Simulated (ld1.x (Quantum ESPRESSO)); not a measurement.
# Pseudopotential generation for zirconium: PAW, PBE

Task: generate the file, and judge it by its errors in other configurations, its logarithmic derivatives, its ghosts and its cutoff.

Program: ld1.x (Quantum ESPRESSO) 7.5. Reference atom: PBE, scalar-relativistic, spherical and spin-unpolarised. All values are calculated.

## (1) The design

Typed settings, in words:

| Property | Result |
| --- | --- |
| element | zirconium (Zr, Z = 40) |
| type | PAW |
| frozen core | [Ar] 3d10 |
| valence charge | 12 |
| reference configuration | 4s2 4p6 4d2 5s2 5p0 |
| partial waves | 4s (bound): rcut 1.68, rcutus 2.02 bohr; 5s (bound): rcut 1.68, rcutus 2.02 bohr; 4p (bound): rcut 2.40, rcutus 2.66 bohr; 5p (bound, empty): rcut 2.40, rcutus 2.66 bohr; 4d (bound): rcut 2.56, rcutus 3.16 bohr; 4d channel at 0.1 Ry: rcut 2.56, rcutus 3.16 bohr |
| local potential | all-electron potential smoothed inside 1.68 bohr (lloc = -2) |
| core correction | Bessel-smoothed model core, default radius (core density twice the valence density) |
| augmentation charge | BESSEL, radius 1.64 bohr |

## (2) The generation run

The input, Zr.in:

```
 &input
   title='Zr', zed=40., rel=1, dft='PBE', iswitch=3,
   config='[Kr] 4d2 5s2 5p0',
   nld=3, rlderiv=3.45, eminld=-6.0, emaxld=5.0, deld=0.02
 /
 &inputp
   pseudotype=3, lpaw=.true., tm=.true., lloc=-2, rcloc=1.68,
   nlcc=.true., new_core_ps=.true.,
   which_augfun='BESSEL', rmatch_augfun=1.64,
   file_pseudopw='Zr.UPF', file_wfcaegen='ae.wfc', file_wfcncgen='nc.wfc', file_beta='beta', file_chi='chi', file_wfcusgen='us.wfc'
 /
6
4S  1  0   2.00   0.00  1.68  2.02  0.0
5S  2  0   2.00   0.00  1.68  2.02  0.0
4P  2  1   6.00   0.00  2.40  2.66  0.0
5P  3  1   0.00   0.00  2.40  2.66  0.0
4D  3  2   2.00   0.00  2.56  3.16  0.0
4D  3  2   0.00   0.10  2.56  3.16  0.0
 &test
   configts(1)='4s2 4p6 4d2 5s2 5p0'
 /
```

The run is started by

```sh
$ ld1.x < Zr.in > Zr.out
```

Output in Zr.out (without the banner and most projector matrices):

```text
     Program LD1 v.7.5
     --------------------------- All-electron run ----------------------------

     Zr
     scalar relativistic calculation

     atomic number is 40.00
     dft =PBE   lsd =0 sic =0 latt =0  beta=0.20 tr2=1.0E-14
     Exchange-correlation= PBE
                           (   1   4   3   4   0   0   0)
     mesh =1225 r(mesh) = 100.59681 a.u. xmin = -7.00 dx = 0.01250
     1 Ry =  13.60569312 eV, c = 137.03599908

     n l     nl                  e(Ry)          e(Ha)          e(eV)
     1 0     1S 1( 2.00)     -1310.1237      -655.0619    -17825.1411
     2 0     2S 1( 2.00)      -181.5303       -90.7651     -2469.8452
     2 1     2P 1( 6.00)      -161.8775       -80.9388     -2202.4559
     3 0     3S 1( 2.00)       -29.7501       -14.8750      -404.7707
     3 1     3P 1( 6.00)       -23.3474       -11.6737      -317.6579
     4 0     4S 1( 2.00)        -4.0060        -2.0030       -54.5045
     4 1     4P 1( 6.00)        -2.3859        -1.1929       -32.4614
     3 2     3D 1(10.00)       -12.8408        -6.4204      -174.7080
     4 2     4D 1( 2.00)        -0.2645        -0.1323        -3.5989
     5 0     5S 1( 2.00)        -0.3263        -0.1631        -4.4392
     5 1     5P 1( 0.00)        -0.1080        -0.0540        -1.4693

     final scf error:  3.8E-15 reached in  25 iterations

     Etot =   -7197.066779 Ry,   -3598.533389 Ha,  -97921.081979 eV

     Ekin =    7400.180090 Ry,    3700.090045 Ha,  100684.579354 eV
     Encl =  -17329.433663 Ry,   -8664.716831 Ha, -235778.956414 eV
     Eh   =    2959.970718 Ry,    1479.985359 Ha,   40272.453242 eV
     Exc  =    -227.783923 Ry,    -113.891962 Ha,   -3099.158161 eV

     normalization and overlap integrals

     s(1S/1S) =  1.000000  <r> =   0.0371  <r2> =    0.0019  r(max) =   0.0241
     s(2S/2S) =  1.000000  <r> =   0.1626  <r2> =    0.0312  r(max) =   0.1368
     s(2P/2P) =  1.000000  <r> =   0.1417  <r2> =    0.0245  r(max) =   0.1093
     s(3S/3S) =  1.000000  <r> =   0.4585  <r2> =    0.2410  r(max) =   0.4060
     s(3P/3P) =  1.000000  <r> =   0.4621  <r2> =    0.2489  r(max) =   0.4010
     s(4S/4S) =  1.000000  <r> =   1.2129  <r2> =    1.6687  r(max) =   1.0764
     s(4P/4P) =  1.000000  <r> =   1.3687  <r2> =    2.1516  r(max) =   1.1748
     s(3D/3D) =  1.000000  <r> =   0.4525  <r2> =    0.2477  r(max) =   0.3495
     s(4D/4D) =  1.000000  <r> =   2.2977  <r2> =    6.6283  r(max) =   1.5859
     s(5S/5S) =  1.000000  <r> =   3.7281  <r2> =   15.8828  r(max) =   3.1538
     s(5P/5P) =  1.000000  <r> =   5.1644  <r2> =   31.0604  r(max) =   4.1521

     ------------------------ End of All-electron run ------------------------

     --------------------- Generating PAW atomic setup --------------------

      Generating local potential from pseudized AE potential:
      Matching radius rcloc =   1.6800
      Enforcing V''(0)=0 (lloc=-2)

      Local pseudo, rcloc= 1.667 Estimated cut-off energy=    11.32 Ry

      Computing core charge for nlcc:

       r > 0.80 : true rho core
      Core charge pseudized with two Bessel functions
      Integrated core pseudo-charge :  14.71
      Wfc-us  4S rcutus= 2.036  Estimated cut-off energy=    13.35 Ry
      Wfc-us  5S rcutus= 2.036  Estimated cut-off energy=    27.18 Ry
      Wfc-us  4P rcutus= 2.681  Estimated cut-off energy=    12.25 Ry
      Wfc-us  5P rcutus= 2.681  Estimated cut-off energy=    23.08 Ry
      Wfc-us  4D rcutus= 3.194  Estimated cut-off energy=    11.45 Ry
      Wfc-us  4D rcutus= 3.194  Estimated cut-off energy=    17.45 Ry

     Required augmentation: BESSEL   radius:    1.640000
     Suggested rho cutoff for augmentation:  36.63 Ry

     Estimated PAW energy = -306.677748 Ryd

     The PAW screened D coefficients
     2.69902     1.81954     0.00000     0.00000     0.00000     0.00000
     1.81954     0.76365     0.00000     0.00000     0.00000     0.00000
     0.00000     0.00000    -1.44664     0.57968     0.00000     0.00000
     0.00000     0.00000     0.57968     0.24095     0.00000     0.00000
     0.00000     0.00000     0.00000     0.00000    -0.25021    -0.10297
     0.00000     0.00000     0.00000     0.00000    -0.10297    -0.05619

     The PAW descreened D coefficients (US)
     0.92484    -0.19495     0.00000     0.00000     0.00000     0.00000
    -0.19495    -0.54122     0.00000     0.00000     0.00000     0.00000
     0.00000     0.00000     3.81828    -1.07093     0.00000     0.00000
     0.00000     0.00000    -1.07093    -2.31289     0.00000     0.00000
     0.00000     0.00000     0.00000     0.00000     3.58321     2.04024
     0.00000     0.00000     0.00000     0.00000     2.04024     1.12336

     ------------------- End of pseudopotential generation -------------------

     [... the all-electron block is printed once more ...]


     Computing logarithmic derivative in   3.46388
     Computing logarithmic derivative in   3.46388
     Computing the partial wave expansion
     R is outside the sphere for l=    0 j= 0.00
     R is outside the sphere for l=    0 j= 0.00
     R is outside the sphere for l=    1 j= 0.00
     R is outside the sphere for l=    1 j= 0.00
     R is outside the sphere for l=    2 j= 0.00
     R is outside the sphere for l=    2 j= 0.00

     ---------------------- Testing the pseudopotential ----------------------

     Zr
     scalar relativistic calculation

     atomic number is 40.00   valence charge is 12.00
     dft = SLA  PW   PBX  PBC   lsd =0 sic =0 latt =0  beta=0.20 tr2=1.0E-14
     mesh =1225 r(mesh) = 100.59681 xmin = -7.00 dx = 0.01250

     n l     nl             e AE (Ry)        e PS (Ry)    De AE-PS (Ry)
     1 0     4S   1( 2.00)       -4.00601       -4.00596       -0.00005
     2 1     4P   1( 6.00)       -2.38587       -2.38583       -0.00004
     3 2     4D   1( 2.00)       -0.26451       -0.26450       -0.00002
     2 0     5S   1( 2.00)       -0.32628       -0.32627       -0.00001
     3 1     5P   1( 0.00)       -0.10799       -0.10799       -0.00000

     eps = 8.2E-15  iter = 21

     Etot =   -7197.066779 Ry,   -3598.533389 Ha,  -97921.081979 eV
     Etotps =  -306.677743 Ry,    -153.338872 Ha,   -4172.563260 eV

     Ekin =     136.689397 Ry,      68.344699 Ha,    1859.753994 eV
     Encl =    -289.451120 Ry,    -144.725560 Ha,   -3938.183118 eV
     Ehrt =      73.868063 Ry,      36.934032 Ha,    1005.026202 eV
     Ecxc =    -227.784083 Ry,    -113.892042 Ha,   -3099.160338 eV
     (Ecc =     -50.421083 Ry,     -25.210541 Ha,    -686.013777 eV)

     ---------------------- End of pseudopotential test ----------------------
```

Wall time 2.5 s (1 thread, shared host). (Generation and the later configuration tests together.)

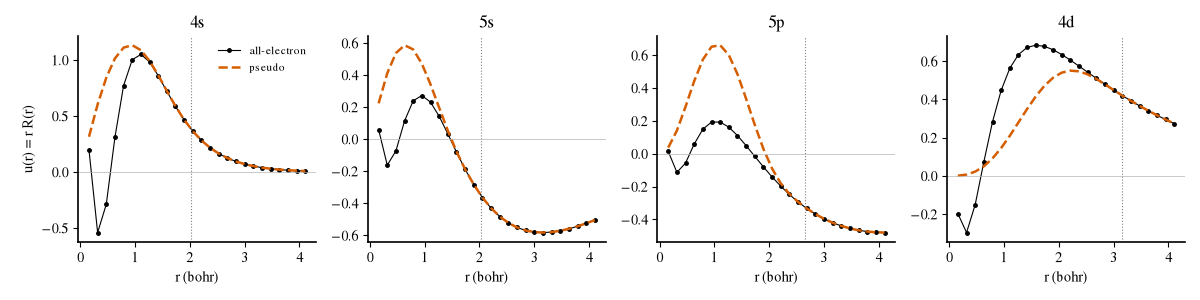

Bound waves of the atom and their pseudo partners (4s, 5s, 5p, 4d), with the matching radii dotted. The curves join 26 sampled radii, too few to resolve the innermost nodes.

## (3) Testing the new file in other configurations

The input, Zr.test.in:

```
 &input
   title='Zr', zed=40., rel=1, dft='PBE', iswitch=2,
   config='[Kr] 4d2 5s2 5p0'
 /
 &test
   file_pseudo='Zr.UPF', nconf=8,
   configts(1)='4s2 4p6 4d2 5s2 5p0',
   configts(2)='4s2 4p6 4d2 5s1 5p0',
   configts(3)='4s2 4p6 4d2 5s0 5p0',
   configts(4)='4s2 4p6 4d1 5s0 5p0',
   configts(5)='4s2 4p6 4d2 5s0 5p1',
   configts(6)='4s2 4p6 4d2 5s1 5p1',
   configts(7)='4s2 4p6 4d3 5s1 5p0',
   configts(8)='4s2 4p5 4d2 5s2 5p0'
 /
```

The run is started by

```sh
$ ld1.x < Zr.test.in > Zr.test.out
```

Zr.test.out, the pseudopotential blocks, each with the warnings that came before it:

```text
     ---------------------- Testing the pseudopotential ----------------------

     Zr
     scalar relativistic calculation

     atomic number is 40.00   valence charge is 12.00
     dft =SLA  PW   PBX  PBC   lsd =0 sic =0 latt =0  beta=0.20 tr2=1.0E-14
     mesh =1225 r(mesh) = 100.59681 xmin = -7.00 dx = 0.01250

     n l     nl             e AE (Ry)        e PS (Ry)    De AE-PS (Ry)
     1 0     4S   1( 2.00)       -4.00601       -4.00596       -0.00005
     2 1     4P   1( 6.00)       -2.38587       -2.38583       -0.00004
     3 2     4D   1( 2.00)       -0.26451       -0.26450       -0.00002
     2 0     5S   1( 2.00)       -0.32628       -0.32627       -0.00001
     3 1     5P   1( 0.00)       -0.10799       -0.10799       -0.00000

     eps = 2.2E-15  iter = 22

     Etot =   -7197.066779 Ry,   -3598.533389 Ha,  -97921.081979 eV
     Etotps =  -306.677744 Ry,    -153.338872 Ha,   -4172.563270 eV

     Ekin =     136.689521 Ry,      68.344760 Ha,    1859.755673 eV
     Encl =    -289.451245 Ry,    -144.725623 Ha,   -3938.184819 eV
     Ehrt =      73.868071 Ry,      36.934035 Ha,    1005.026303 eV
     Ecxc =    -227.784090 Ry,    -113.892045 Ha,   -3099.160427 eV
     (Ecc =     -50.421083 Ry,     -25.210541 Ha,    -686.013777 eV)

     ---------------------- End of pseudopotential test ----------------------

     Warning: convergence not achieved
     Warning: n=1, l=0 expected 0 nodes, found 1
     Warning: n=2, l=1 expected 0 nodes, found 1
     ---------------------- Testing the pseudopotential ----------------------

     Zr
     [...]
     n l     nl             e AE (Ry)        e PS (Ry)    De AE-PS (Ry)
     1 0     4S   1( 2.00)       -4.49658       -4.53314        0.03656  !
     2 1     4P   1( 6.00)       -2.87681       -2.89966        0.02285  !
     3 2     4D   1( 2.00)       -0.73368       -0.73635        0.00267
     2 0     5S   1( 1.00)       -0.73090       -0.73069       -0.00021
     3 1     5P   1( 0.00)       -0.46021       -0.46546        0.00525  !

     eps = 2.9E-03  iter =201

     Etot =   -7196.542213 Ry,   -3598.271106 Ha,  -97913.944892 eV
     Etotps =  -306.201740 Ry,    -153.100870 Ha,   -4166.086901 eV
     dEtot_ae =       0.524566 Ry
     dEtot_ps =       0.476004 Ry,   Delta E=       0.048562 Ry

     [...]
     ---------------------- End of pseudopotential test ----------------------
```

7 tests gave no usable energy difference (4s2 4p6 4d2 5s1 5p0; 4s2 4p6 4d2 5s0 5p0; 4s2 4p6 4d1 5s0 5p0; 4s2 4p6 4d2 5s0 5p1; others); the test run stopped with "negative rho".

## (4) Does it scatter like the atom?

Taken from the files of the generation run. The phase is arctan(r·u′/u) with u = r·R, unwrapped, with energies in Ry. A pole is an energy at which the radial function vanishes at the test radius. The pseudo phase is shifted by a multiple of π to meet the all-electron one at the reference energy. Levels narrower than the energy grid can be missing from the poles. n/a: a narrow level or a reset projector energy made the automatic matching unsafe. Left out: p, where the overlap operator is not positive , so their phases aren't trusted. The last column is the largest difference on the grid between −1 and +1 Ry.

| channel | radius (bohr) | reference (Ry) | poles AE | poles PS | window around the reference with phases within 0.05 rad (Ry) | largest difference near zero (rad) |
| --- | --- | --- | --- | --- | --- | --- |
| s | 3.46 | -0.33 | 0.83 | 0.82 | n/a | n/a |
| d | 3.46 | -0.26 | -0.04, 3.19 | -0.04, 1.39 | below 0.8 | 0.034 |

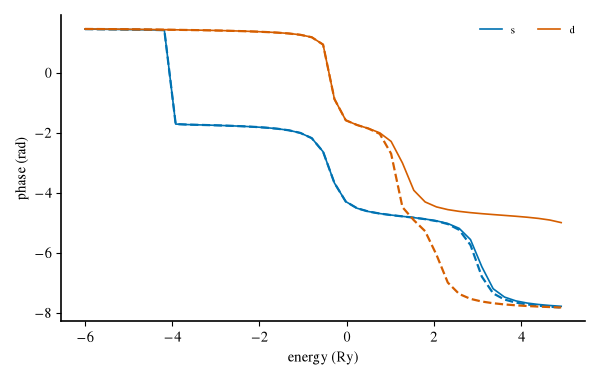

Phases by channel: all-electron solid, pseudo dashed.

## (5) Plane-wave convergence, by spherical Bessel functions

This step uses the generator's waves and projectors in a separate script. Basis: spherical Bessel functions vanishing at 20 bohr, q² up to the cutoff; potential fixed at the reference.

No cutoffs are read. The overlap operator is not positive in p (lowest eigenvalue -1.151), so the test is not defined there. The ghost test is not conclusive.

## (6) Results

```
                                                quantity                        value
                                                 cutoffs               not determined
                                            bound ghosts               not determined
                                     configuration tests  no usable energy difference
largest phase difference near zero energy, channels read                    0.034 rad
         lowest eigenvalue of the overlap (Bessel basis)                   -1.151 (p)
```

What this shows: The overlap operator is not positive definite in p, so a plane-wave run would break down once the basis is large enough. The test run broke off, so later configurations gave nothing; no test gave an energy difference. No cutoffs are read. Ghosts could not be judged. Of the channels read, d scatters worst near zero energy, by up to 0.03 rad. In the d channel the atom's pole at 3.19 Ry sits lower, at 1.39 Ry, in the pseudo curve. These are tests on the free atom; a crystal test is still owed.
